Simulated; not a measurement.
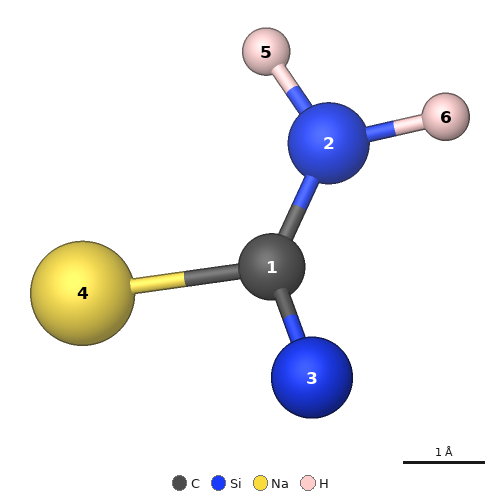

The view is orthographic, and the bar gives the scale. Charge +1, singlet. The geometry was computed by an optimisation with PBE-D4/def2-SVP. No frequency run is at hand to confirm it as a minimum.

Reconstruct the coordinates (Å) as seen: x to the right, y up, z towards the viewer, origin at the mean of the atomic positions.

```xyz
6
CH2NaSi2
C   -0.16  -0.73   0.23
Si   0.55   0.80  -0.20
Si   0.34  -2.10   1.16
Na  -2.50  -1.05  -0.39
H   -0.23   1.94  -0.80
H    1.99   1.13  -0.01
```

The run behind this (6 atoms in its input) took 24 s of wall time on 2 threads of Arm Neoverse V1. The host was shared with other jobs. The program was a development build.
